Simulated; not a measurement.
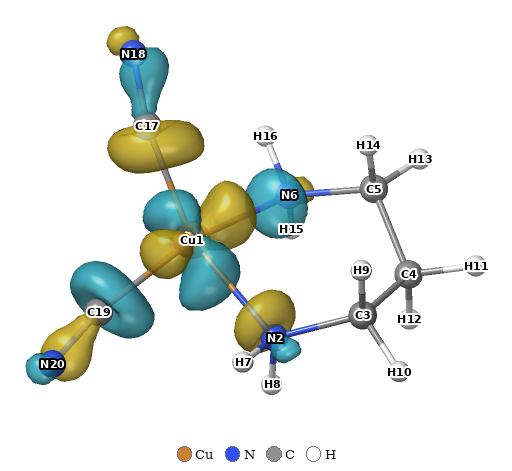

Figure 1: C₅H₁₀CuN₄ (doublet). One frontier orbital at ±0.15 Å⁻³ᐟ² (yellow and cyan are the two phases), seen at a tilt.

Geometry: PBE-D4/def2-SVP.

These are results of an electronic-structure code, UKS PBE0-D4/def2-TZVP, not measurements.

The calculation's input:

```
crystal:
  periodic: [false, false, false]
  atoms:
    - {symbol: Cu, position_ang: [-1.058888, -1.111431, -0.422794]}
    - {symbol: N, position_ang: [1.042738, -1.105564, -0.176966]}
    - {symbol: C, position_ang: [1.636796, -0.105772, 0.728892]}
    - {symbol: C, position_ang: [1.301585, 1.328640, 0.316771]}
    - {symbol: C, position_ang: [-0.178242, 1.711160, 0.394059]}
    - {symbol: N, position_ang: [-0.998420, 1.008982, -0.609551]}
    - {symbol: H, position_ang: [1.225701, -2.071297, 0.132732]}
    - {symbol: H, position_ang: [1.450100, -1.047076, -1.121790]}
    - {symbol: H, position_ang: [1.242211, -0.302587, 1.747976]}
    - {symbol: H, position_ang: [2.743065, -0.220467, 0.787653]}
    - {symbol: H, position_ang: [1.869569, 2.014999, 0.977932]}
    - {symbol: H, position_ang: [1.686314, 1.524506, -0.710969]}
    - {symbol: H, position_ang: [-0.275159, 2.815326, 0.290763]}
    - {symbol: H, position_ang: [-0.586755, 1.448361, 1.392805]}
    - {symbol: H, position_ang: [-0.743883, 1.301948, -1.564426]}
    - {symbol: H, position_ang: [-1.999929, 1.222154, -0.482494]}
    - {symbol: C, position_ang: [-2.893694, -0.901083, 0.165492]}
    - {symbol: N, position_ang: [-3.963527, -0.512221, 0.476659]}
    - {symbol: C, position_ang: [-0.904507, -2.949265, -1.014491]}
    - {symbol: N, position_ang: [-0.595083, -4.049304, -1.308242]}
basis:
  gaussian: {orbitals: def2-TZVP, initial_orbitals: start.molden}
magnetization: {spin_polarized: true, initial_magnetization: 1}
hamiltonian: {xc: pbe0, dispersion: d4}
scf: {omitted_lower_state_checks: [starts]}
output: {orbitals: {seedname: orbitals}}
```

Launched as:

```sh
dft run in.yaml --threads 2 --pin off --events-out ev --progress --plain --max-ram 32768MiB --backend cuda --devices 0, --max-vram 18GiB
```

**Which orbital is it: HOMO (β) or LUMO (β)?**

The LUMO (β), at −3.11 eV. It lies mainly on Cu1 (about 65 %), C19 (about 10 %) and C17 (about 10 %).

Run time: the PBE0-D4/def2-TZVP single point behind this (20 atoms in its input) took 8.5 s on one NVIDIA H100 GPU, with 2 threads of AMD EPYC 7R13. The host and GPU were shared, and the program was a development build.
